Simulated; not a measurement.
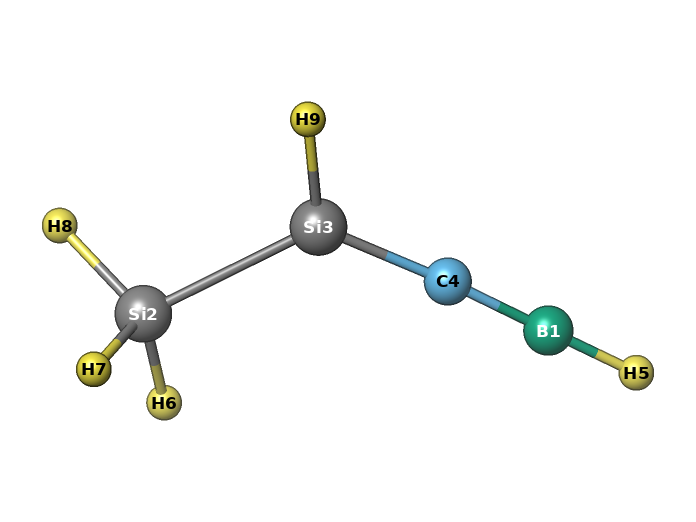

The computed structure is the end point of a PBE-D4/def2-SVP optimisation. No frequency run is at hand to confirm it as a minimum.

What are the angles C4–B1–H5, Si3–Si2–H6, Si3–Si2–H7, Si3–Si2–H8, Si2–Si3–C4, Si2–Si3–H9, C4–Si3–H9, B1–C4–Si3?

| angle | degrees |
| --- | --- |
| C4–B1–H5 | 179.6 |
| Si3–Si2–H6 | 108.8 |
| Si3–Si2–H7 | 109.2 |
| Si3–Si2–H8 | 110.3 |
| Si2–Si3–C4 | 123.1 |
| Si2–Si3–H9 | 114.6 |
| C4–Si3–H9 | 122.2 |
| B1–C4–Si3 | 176.6 |

Time and hardware: the calculation behind this (9 atoms in its input) took 34 s of wall time on 2 threads of Arm Neoverse V2. The host was shared, so the time is rough. The program was a development build.
